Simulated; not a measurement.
# Relaxation around W on the Al site in AlN

W on the Al site in AlN, a crystal with space group F4̄3m: charge state +1, in a supercell of 54 atoms whose total spin moment was set to 2 μB. The atoms were relaxed with r²SCAN.

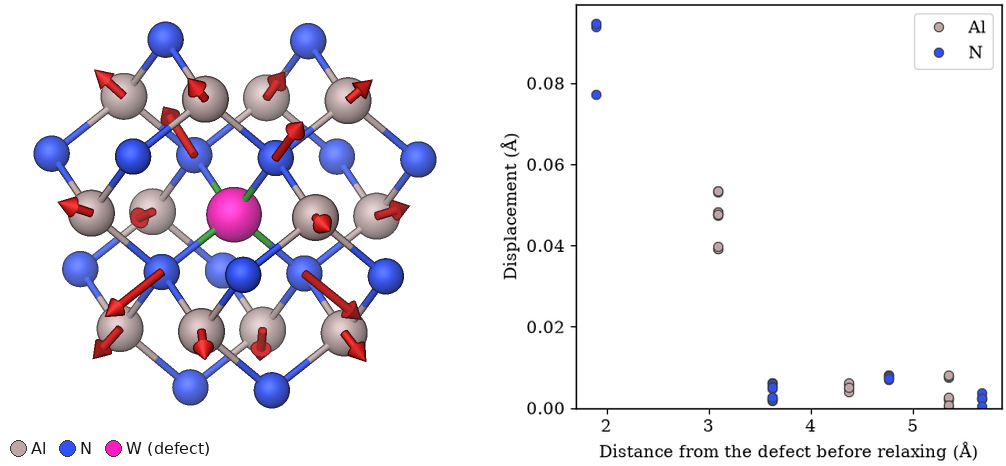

Left: the surroundings of the defect before relaxing, with arrows 16 times as long as the displacements. Right: how far each other atom moves.

The nearest neighbours of the W atom are four N. Their distance from it grows from 1.89 to 1.98 Å on average. The largest displacement of another atom is 0.09 Å; beyond 4.6 Å, half the shortest distance between a defect and its periodic image, no atom moves by more than 0.01 Å.

Run time: 2.3 min on 4 threads of Arm Neoverse V1, shared host (relaxation of atoms, r2SCAN, spin-polarised, Al26WN27, 54 atoms, charge +1, k-mesh 1×1×1, cutoff 500 eV).
